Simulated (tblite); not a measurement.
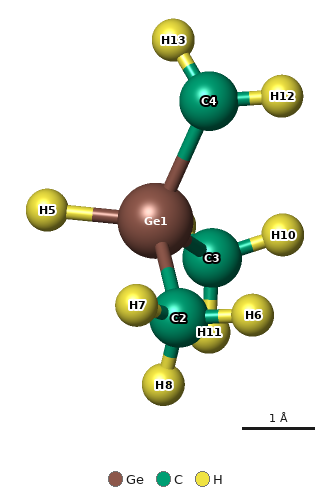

Fig. 1: The starting structure (ball-and-stick view, seen at an oblique angle; atoms are numbered from 1 in the order of the input). Sticks mark near contacts. Bond lengths as drawn: C–Ge 1.92 to 1.93 Å, C–H 1.02 to 1.07 Å and Ge–H 1.53 Å.

## Run report: C3H9Ge, geometry relaxation

System: C3H9Ge, multiplicity 2, SMILES [CH2][GeH]([CH3])[CH3].
Method: GFN2-xTB geometry optimisation, gas phase (tblite 0.8.0).

The input
```
{"job": {"kind": "relax", "xc": "GFN2-xTB", "basis": "xTB"}, "charge": 0, "multiplicity": 2}
Ge     0.342410     0.075641    -1.170241
C     -1.177691    -1.106613    -1.022655
C      1.361525     0.030963     0.458582
C     -0.263404     1.871875    -1.509388
H      1.220029    -0.400490    -2.334816
H     -1.884491    -0.666185    -0.356751
H     -1.623195    -1.244073    -1.965757
H     -0.865187    -2.022602    -0.640446
H      2.358946     0.273456     0.247573
H      0.976142     0.732260     1.121631
H      1.305669    -0.928180     0.868446
H     -0.750590     2.352441    -0.749986
H      0.366063     2.462347    -2.087911
```

The first line tells a small driver script what to run in tblite; the rest is the geometry in Å.

Run on 1 CPU thread, shared host.

Launched with:
```bash
OMP_NUM_THREADS=1 python <driver script> task.json out
```

The program's output
```
step      E/eV     max force
  0    -348.58634    2.227
  1    -348.82846    0.959
  2    -348.87741    0.648
  3    -348.90407    0.475
  4    -348.92440    0.400
  5    -348.94854    0.464
  6    -348.96479    0.329
  7    -348.97472    0.226
  8    -348.98001    0.249
  9    -348.98299    0.185
 10    -348.98478    0.122
 11    -348.98580    0.093
 12    -348.98675    0.127
 13    -348.98795    0.147
 14    -348.98927    0.109
 15    -348.99058    0.105
 16    -348.99189    0.113
 17    -348.99333    0.171
 18    -348.99500    0.179
 19    -348.99677    0.118
 20    -348.99827    0.104
 21    -348.99941    0.109
 22    -349.00041    0.122
 23    -349.00147    0.119
 24    -349.00264    0.084
 25    -349.00373    0.102
 26    -349.00454    0.095
 27    -349.00514    0.084
 28    -349.00567    0.086
 29    -349.00618    0.073
 30    -349.00656    0.055
 31    -349.00676    0.042
 32    -349.00691    0.040
 33    -349.00712    0.071
 34    -349.00746    0.101
 35    -349.00789    0.106
 36    -349.00828    0.076
 37    -349.00853    0.046
 38    -349.00873    0.040
 39    -349.00898    0.062
 40    -349.00928    0.071
 41    -349.00958    0.061
 42    -349.00988    0.054
 43    -349.01030    0.074
 44    -349.01093    0.108
 45    -349.01171    0.120
 46    -349.01235    0.086
 47    -349.01272    0.053
 48    -349.01301    0.053
 49    -349.01342    0.089
 50    -349.01398    0.120
 51    -349.01460    0.109
 52    -349.01518    0.061
 53    -349.01548    0.051
 54    -349.01570    0.040
 55    -349.01587    0.041
 56    -349.01598    0.042
 57    -349.01605    0.037
 58    -349.01615    0.028
 59    -349.01628    0.032
 60    -349.01652    0.058
 61    -349.01696    0.091
 62    -349.01758    0.105
 63    -349.01808    0.069
 64    -349.01828    0.032
 65    -349.01829    0.030
 66    -349.01837    0.017
 67    -349.01842    0.016
 68    -349.01852    0.018
 69    -349.01856    0.013
 70    -349.01858    0.010
 71    -349.01859    0.008
 72    -349.01860    0.006
```

Trajectory as extended XYZ (Å, eV, eV/Å), 17 of the 25 frames kept, from step=0 to step=72
```
13
Properties=species:S:1:pos:R:3:forces:R:3 step=0 energy=-348.58634
Ge    0.3424    0.0756   -1.1702   -0.1010   0.4790  -1.5410
C    -1.1777   -1.1066   -1.0227    0.1320   0.9430   0.1110
C     1.3615    0.0310    0.4586   -0.0500  -0.0870  -0.6840
C    -0.2634    1.8719   -1.5094    0.8800  -1.9750  -0.5300
H     1.2200   -0.4005   -2.3348   -0.1380   0.1250   0.1960
H    -1.8845   -0.6662   -0.3568   -0.5980   0.1800   0.4380
H    -1.6232   -1.2441   -1.9658   -0.6260  -0.2260  -1.0100
H    -0.8652   -2.0226   -0.6404    0.3150  -1.5890   0.6010
H     2.3589    0.2735    0.2476    1.3990   0.2900  -0.1180
H     0.9761    0.7323    1.1216   -0.5910   1.0950   1.2900
H     1.3057   -0.9282    0.8684    0.0300  -1.3470   0.7430
H    -0.7506    2.3524   -0.7500   -1.2550   1.1040   1.4600
H     0.3661    2.4623   -2.0879    0.6040   1.0070  -0.9570
13
Properties=species:S:1:pos:R:3:forces:R:3 step=6 energy=-348.96479
Ge    0.3472    0.0819   -1.2413    0.0830   0.0050   0.3180
C    -1.2084   -1.1316   -1.0250    0.1420   0.1790  -0.0420
C     1.3887    0.0304    0.4766   -0.0950  -0.0410  -0.1900
C    -0.1772    1.9008   -1.4868    0.1420  -0.1500  -0.0040
H     1.2366   -0.3985   -2.3712   -0.0720   0.0660   0.0250
H    -1.9233   -0.6770   -0.3417    0.0170  -0.1150  -0.0550
H    -1.6844   -1.2770   -1.9902   -0.0850  -0.1070   0.0920
H    -0.8871   -2.0902   -0.6238   -0.1140   0.0550  -0.0720
H     2.4290    0.2811    0.2803   -0.0940  -0.0240   0.1370
H     0.9712    0.7496    1.1803    0.1010  -0.1080  -0.0660
H     1.3280   -0.9637    0.9119    0.0920   0.0810   0.0110
H    -0.8080    2.3754   -0.7520    0.0110   0.0440  -0.1500
H     0.3538    2.5497   -2.1589   -0.1280   0.1140  -0.0040
13
Properties=species:S:1:pos:R:3:forces:R:3 step=9 energy=-348.98299
Ge    0.3563    0.0817   -1.2239    0.0340  -0.0040  -0.1100
C    -1.2060   -1.1273   -1.0301    0.0030   0.0250  -0.0040
C     1.3896    0.0258    0.4710    0.0400  -0.0440   0.0690
C    -0.1475    1.9060   -1.4795    0.0100  -0.0240   0.0010
H     1.2335   -0.3917   -2.3769   -0.1070   0.0760   0.1310
H    -1.9272   -0.6908   -0.3455   -0.0140   0.0160   0.0250
H    -1.7025   -1.2926   -1.9814    0.0130   0.0160  -0.0060
H    -0.9038   -2.0919   -0.6303    0.0250   0.0310  -0.0300
H     2.4299    0.2793    0.3010    0.0440   0.0150  -0.0060
H     0.9816    0.7382    1.1811   -0.0300   0.0160   0.0070
H     1.3421   -0.9588    0.9192    0.0340  -0.1000   0.0240
H    -0.8141    2.3787   -0.7754    0.0010   0.0040  -0.0840
H     0.3343    2.5742   -2.1709   -0.0540  -0.0270  -0.0150
13
Properties=species:S:1:pos:R:3:forces:R:3 step=12 energy=-348.98675
Ge    0.3594    0.0822   -1.2247   -0.0520   0.0200   0.1140
C    -1.2052   -1.1226   -1.0312   -0.0340  -0.0050   0.0100
C     1.3933    0.0199    0.4754    0.0230  -0.0230   0.0250
C    -0.1415    1.9034   -1.4794   -0.0180   0.0310  -0.0170
H     1.2236   -0.3833   -2.3669    0.0320  -0.0030  -0.0450
H    -1.9283   -0.6916   -0.3442    0.0070   0.0250   0.0090
H    -1.7039   -1.2930   -1.9805    0.0160   0.0480  -0.0220
H    -0.9034   -2.0883   -0.6349    0.0450   0.0160  -0.0060
H     2.4332    0.2800    0.3046    0.0040  -0.0100   0.0050
H     0.9808    0.7361    1.1811   -0.0100  -0.0420   0.0030
H     1.3489   -0.9674    0.9226    0.0310  -0.0210   0.0030
H    -0.8158    2.3799   -0.7880   -0.0440  -0.0030  -0.0150
H     0.3255    2.5753   -2.1756    0.0000  -0.0330  -0.0630
13
Properties=species:S:1:pos:R:3:forces:R:3 step=18 energy=-348.99500
Ge    0.3596    0.0927   -1.1915    0.0170   0.0160  -0.1780
C    -1.2093   -1.1064   -1.0277    0.0190  -0.0050   0.0100
C     1.4063   -0.0044    0.4906    0.0230   0.0200   0.0600
C    -0.1426    1.9099   -1.4851   -0.0210   0.0190   0.0150
H     1.2112   -0.3624   -2.3560    0.0120  -0.0060   0.0280
H    -1.9337   -0.6859   -0.3347    0.0090  -0.0410  -0.0120
H    -1.6983   -1.2613   -1.9862    0.0220   0.0360   0.0540
H    -0.8850   -2.0722   -0.6481   -0.0690   0.0110  -0.0060
H     2.4409    0.2743    0.3193    0.0130   0.0160   0.0020
H     0.9793    0.6998    1.1981    0.0230  -0.0230   0.0900
H     1.3845   -0.9951    0.9324   -0.0160  -0.0160  -0.0350
H    -0.8502    2.3895   -0.8280    0.0160   0.0260  -0.0600
H     0.3035    2.5523   -2.2248   -0.0480  -0.0520   0.0300
13
Properties=species:S:1:pos:R:3:forces:R:3 step=24 energy=-349.00264
Ge    0.3680    0.1087   -1.1784    0.0580  -0.0320   0.0520
C    -1.2040   -1.0876   -1.0201   -0.0040  -0.0090   0.0010
C     1.4210   -0.0191    0.5132   -0.0270   0.0100  -0.0490
C    -0.1514    1.9158   -1.4917   -0.0080  -0.0340  -0.0360
H     1.2178   -0.3487   -2.3477   -0.0090   0.0150   0.0730
H    -1.9344   -0.6894   -0.3228    0.0100   0.0470   0.0320
H    -1.6904   -1.2149   -1.9814   -0.0190  -0.0010  -0.0290
H    -0.8934   -2.0635   -0.6620    0.0020  -0.0480  -0.0030
H     2.4516    0.2774    0.3412   -0.0210   0.0090   0.0280
H     0.9915    0.6480    1.2558    0.0180  -0.0190   0.0020
H     1.4130   -1.0281    0.9161   -0.0050   0.0220  -0.0670
H    -0.8877    2.4141   -0.8877   -0.0320   0.0010   0.0550
H     0.2646    2.5182   -2.2761    0.0360   0.0400  -0.0590
13
Properties=species:S:1:pos:R:3:forces:R:3 step=27 energy=-349.00514
Ge    0.3731    0.1102   -1.1668   -0.0450   0.0260  -0.0650
C    -1.2020   -1.0844   -1.0169   -0.0010  -0.0130   0.0020
C     1.4225   -0.0188    0.5167    0.0020   0.0060  -0.0070
C    -0.1620    1.9108   -1.5016   -0.0010   0.0380  -0.0230
H     1.2237   -0.3458   -2.3345    0.0040   0.0080   0.0640
H    -1.9276   -0.6822   -0.3148    0.0210   0.0060  -0.0110
H    -1.6866   -1.1991   -1.9824   -0.0160   0.0020   0.0310
H    -0.8988   -2.0671   -0.6668   -0.0130  -0.0020  -0.0120
H     2.4512    0.2835    0.3478    0.0070  -0.0040   0.0250
H     0.9974    0.6326    1.2752   -0.0110  -0.0260  -0.0020
H     1.4137   -1.0374    0.8920    0.0300   0.0090  -0.0010
H    -0.8953    2.4201   -0.8988    0.0160  -0.0490   0.0130
H     0.2567    2.5085   -2.2908    0.0060   0.0000  -0.0140
13
Properties=species:S:1:pos:R:3:forces:R:3 step=30 energy=-349.00656
Ge    0.3710    0.1150   -1.1660   -0.0250   0.0240   0.0270
C    -1.2015   -1.0840   -1.0153    0.0040   0.0170  -0.0040
C     1.4241   -0.0189    0.5174    0.0000  -0.0050   0.0020
C    -0.1646    1.9138   -1.5101    0.0010   0.0010  -0.0110
H     1.2284   -0.3425   -2.3192    0.0460  -0.0210  -0.0220
H    -1.9221   -0.6778   -0.3109    0.0030  -0.0100   0.0050
H    -1.6898   -1.1907   -1.9792   -0.0250  -0.0010   0.0120
H    -0.9043   -2.0707   -0.6717    0.0020   0.0170  -0.0020
H     2.4532    0.2866    0.3573    0.0010   0.0130  -0.0120
H     0.9994    0.6185    1.2872   -0.0330  -0.0110  -0.0050
H     1.4210   -1.0423    0.8793    0.0180  -0.0090   0.0050
H    -0.9000    2.4175   -0.9053    0.0230  -0.0160  -0.0090
H     0.2514    2.5064   -2.3053   -0.0150   0.0010   0.0150
13
Properties=species:S:1:pos:R:3:forces:R:3 step=36 energy=-349.00828
Ge    0.3754    0.1205   -1.1628    0.0030  -0.0500  -0.0570
C    -1.2032   -1.0731   -1.0143   -0.0140  -0.0170   0.0090
C     1.4251   -0.0237    0.5211   -0.0110  -0.0050  -0.0040
C    -0.1684    1.9120   -1.5254    0.0180   0.0040   0.0230
H     1.2552   -0.3467   -2.3020   -0.0240   0.0010   0.0070
H    -1.9159   -0.6757   -0.2968    0.0140   0.0210   0.0100
H    -1.7089   -1.1750   -1.9701    0.0140   0.0190   0.0050
H    -0.9048   -2.0624   -0.6801    0.0140  -0.0020  -0.0080
H     2.4490    0.3018    0.3631   -0.0270   0.0330   0.0230
H     0.9825    0.5888    1.3013    0.0100  -0.0040  -0.0010
H     1.4432   -1.0539    0.8634    0.0050  -0.0030  -0.0030
H    -0.9012    2.4122   -0.9157   -0.0030   0.0040  -0.0010
H     0.2383    2.5061   -2.3233    0.0010  -0.0020  -0.0030
13
Properties=species:S:1:pos:R:3:forces:R:3 step=42 energy=-349.00988
Ge    0.3777    0.1139   -1.1715    0.0500   0.0180   0.0080
C    -1.2058   -1.0678   -1.0111    0.0160   0.0030  -0.0060
C     1.4178   -0.0281    0.5184    0.0170   0.0170   0.0240
C    -0.1601    1.9087   -1.5284    0.0010   0.0040   0.0010
H     1.2726   -0.3577   -2.2964   -0.0460   0.0010  -0.0110
H    -1.9013   -0.6655   -0.2794    0.0150  -0.0130   0.0020
H    -1.7246   -1.1567   -1.9605   -0.0070  -0.0040   0.0040
H    -0.9016   -2.0593   -0.6895   -0.0300  -0.0110  -0.0010
H     2.4313    0.3333    0.3751    0.0100   0.0010  -0.0100
H     0.9631    0.5625    1.3079   -0.0530  -0.0100  -0.0010
H     1.4649   -1.0621    0.8480    0.0060   0.0130  -0.0150
H    -0.8975    2.4051   -0.9212   -0.0060  -0.0060   0.0190
H     0.2297    2.5044   -2.3332    0.0260  -0.0140  -0.0140
13
Properties=species:S:1:pos:R:3:forces:R:3 step=45 energy=-349.01171
Ge    0.3883    0.1151   -1.1721    0.0310  -0.0890  -0.0750
C    -1.2017   -1.0579   -1.0081   -0.0170  -0.0130   0.0030
C     1.4127   -0.0315    0.5204    0.0340   0.0250   0.0330
C    -0.1466    1.9072   -1.5300   -0.0260   0.0070  -0.0140
H     1.2785   -0.3713   -2.2982   -0.0530   0.0300   0.0230
H    -1.8760   -0.6550   -0.2567    0.0010  -0.0270  -0.0010
H    -1.7438   -1.1299   -1.9466    0.0180   0.0060   0.0170
H    -0.9055   -2.0581   -0.7037   -0.0230   0.0180  -0.0070
H     2.4105    0.3753    0.3921    0.0270   0.0000   0.0240
H     0.9236    0.5216    1.3166   -0.0310  -0.0110   0.0050
H     1.4987   -1.0703    0.8258    0.0090   0.0160  -0.0120
H    -0.8955    2.3939   -0.9299   -0.0020   0.0220   0.0220
H     0.2230    2.4917   -2.3514    0.0320   0.0150  -0.0190
13
Properties=species:S:1:pos:R:3:forces:R:3 step=48 energy=-349.01301
Ge    0.3944    0.1075   -1.1814   -0.0410   0.0130   0.0290
C    -1.1999   -1.0574   -1.0069   -0.0080   0.0000   0.0090
C     1.4098   -0.0269    0.5197    0.0020  -0.0020  -0.0250
C    -0.1388    1.9052   -1.5297   -0.0210  -0.0390  -0.0300
H     1.2750   -0.3804   -2.3048    0.0100   0.0040  -0.0380
H    -1.8609   -0.6521   -0.2461   -0.0230  -0.0130   0.0120
H    -1.7533   -1.1217   -1.9381    0.0010   0.0090  -0.0130
H    -0.9116   -2.0606   -0.7092    0.0030  -0.0130   0.0010
H     2.4004    0.3999    0.4021    0.0190   0.0110   0.0440
H     0.8965    0.5069    1.3143   -0.0010  -0.0060  -0.0070
H     1.5127   -1.0667    0.8142    0.0210   0.0010   0.0100
H    -0.8872    2.3868   -0.9232    0.0300   0.0210  -0.0110
H     0.2292    2.4904   -2.3526    0.0060   0.0120   0.0180
13
Properties=species:S:1:pos:R:3:forces:R:3 step=54 energy=-349.01570
Ge    0.4008    0.1018   -1.1847   -0.0020  -0.0330  -0.0230
C    -1.2017   -1.0512   -0.9984   -0.0020  -0.0070   0.0030
C     1.4119   -0.0269    0.5205    0.0080  -0.0070   0.0200
C    -0.1385    1.8923   -1.5484   -0.0020   0.0250  -0.0030
H     1.2698   -0.3882   -2.3216   -0.0110   0.0070   0.0220
H    -1.8443   -0.6538   -0.2166   -0.0050  -0.0180  -0.0140
H    -1.7710   -1.0865   -1.9227    0.0070  -0.0050   0.0220
H    -0.9212   -2.0647   -0.7267   -0.0060   0.0090  -0.0110
H     2.3828    0.4532    0.4484   -0.0210   0.0180  -0.0100
H     0.8492    0.4536    1.3162    0.0130   0.0020   0.0030
H     1.5640   -1.0673    0.7918    0.0030  -0.0070  -0.0080
H    -0.8694    2.3878   -0.9329   -0.0020   0.0160   0.0110
H     0.2339    2.4807   -2.3664    0.0200  -0.0010  -0.0130
13
Properties=species:S:1:pos:R:3:forces:R:3 step=60 energy=-349.01652
Ge    0.4000    0.0980   -1.1857    0.0470   0.0230  -0.0230
C    -1.2022   -1.0476   -0.9933   -0.0320  -0.0270  -0.0010
C     1.4088   -0.0285    0.5220   -0.0090   0.0120  -0.0040
C    -0.1337    1.8904   -1.5583    0.0020   0.0160   0.0070
H     1.2727   -0.3957   -2.3191   -0.0230   0.0060   0.0260
H    -1.8329   -0.6599   -0.1988   -0.0180   0.0050   0.0260
H    -1.7859   -1.0664   -1.9072   -0.0150  -0.0030  -0.0360
H    -0.9276   -2.0667   -0.7420    0.0190  -0.0260   0.0060
H     2.3570    0.4962    0.4661    0.0050  -0.0050  -0.0170
H     0.8245    0.4135    1.3240   -0.0070  -0.0090   0.0160
H     1.6007   -1.0684    0.7696    0.0110   0.0140  -0.0010
H    -0.8570    2.3933   -0.9383    0.0190   0.0090  -0.0190
H     0.2419    2.4725   -2.3807    0.0000  -0.0140   0.0190
13
Properties=species:S:1:pos:R:3:forces:R:3 step=63 energy=-349.01808
Ge    0.3856    0.0968   -1.1802    0.0480  -0.0160  -0.0470
C    -1.2125   -1.0572   -0.9898   -0.0270  -0.0250   0.0000
C     1.4016   -0.0235    0.5214    0.0120   0.0110   0.0150
C    -0.1204    1.8948   -1.5623   -0.0100   0.0270   0.0100
H     1.2593   -0.3998   -2.3122   -0.0270   0.0010   0.0270
H    -1.8373   -0.6886   -0.1811   -0.0200   0.0140  -0.0030
H    -1.8014   -1.0637   -1.9012   -0.0210   0.0010  -0.0060
H    -0.9310   -2.0798   -0.7580    0.0270  -0.0050  -0.0050
H     2.3234    0.5467    0.4636    0.0070  -0.0090   0.0150
H     0.8044    0.3748    1.3369    0.0030   0.0020   0.0050
H     1.6462   -1.0568    0.7498    0.0030   0.0150  -0.0140
H    -0.8260    2.4231   -0.9435    0.0080   0.0020  -0.0120
H     0.2743    2.4639   -2.3850   -0.0040  -0.0160   0.0150
13
Properties=species:S:1:pos:R:3:forces:R:3 step=66 energy=-349.01837
Ge    0.3850    0.0962   -1.1812   -0.0110   0.0000   0.0100
C    -1.2152   -1.0605   -0.9899    0.0040   0.0060  -0.0050
C     1.4020   -0.0218    0.5216    0.0030   0.0040   0.0010
C    -0.1188    1.8964   -1.5612    0.0010  -0.0060   0.0060
H     1.2550   -0.3993   -2.3123    0.0010  -0.0130  -0.0030
H    -1.8407   -0.6917   -0.1812   -0.0070   0.0020  -0.0160
H    -1.8029   -1.0662   -1.9026   -0.0130  -0.0050   0.0090
H    -0.9300   -2.0825   -0.7586    0.0130   0.0080  -0.0070
H     2.3236    0.5485    0.4638    0.0080   0.0020   0.0110
H     0.8047    0.3750    1.3377    0.0020   0.0050   0.0000
H     1.6485   -1.0544    0.7496    0.0010   0.0020  -0.0120
H    -0.8230    2.4272   -0.9440   -0.0050   0.0040   0.0040
H     0.2780    2.4640   -2.3834    0.0030  -0.0080   0.0010
13
Properties=species:S:1:pos:R:3:forces:R:3 step=72 energy=-349.01860
Ge    0.3815    0.0972   -1.1781   -0.0020  -0.0010  -0.0010
C    -1.2174   -1.0613   -0.9909   -0.0020   0.0020  -0.0010
C     1.4030   -0.0198    0.5222    0.0030   0.0010   0.0030
C    -0.1181    1.8976   -1.5599    0.0010   0.0010  -0.0010
H     1.2505   -0.4020   -2.3091   -0.0020  -0.0050   0.0010
H    -1.8459   -0.6966   -0.1830    0.0010  -0.0030   0.0010
H    -1.8073   -1.0687   -1.9022    0.0050  -0.0010  -0.0020
H    -0.9261   -2.0823   -0.7624   -0.0010   0.0060   0.0010
H     2.3228    0.5539    0.4657   -0.0030  -0.0010   0.0020
H     0.8061    0.3718    1.3413    0.0040  -0.0040  -0.0030
H     1.6541   -1.0528    0.7439   -0.0010   0.0040  -0.0010
H    -0.8203    2.4345   -0.9456   -0.0020  -0.0010   0.0020
H     0.2834    2.4593   -2.3837   -0.0010   0.0030  -0.0010
```

Results in brief

| quantity | value |
| --- | --- |
| outcome | converged |
| total energy | −349.0186 eV |
| wall time | 1.1 s |
| peak memory | 0.18 GiB |

Hardware: one thread of Arm Neoverse V1. The machine was shared with other jobs.
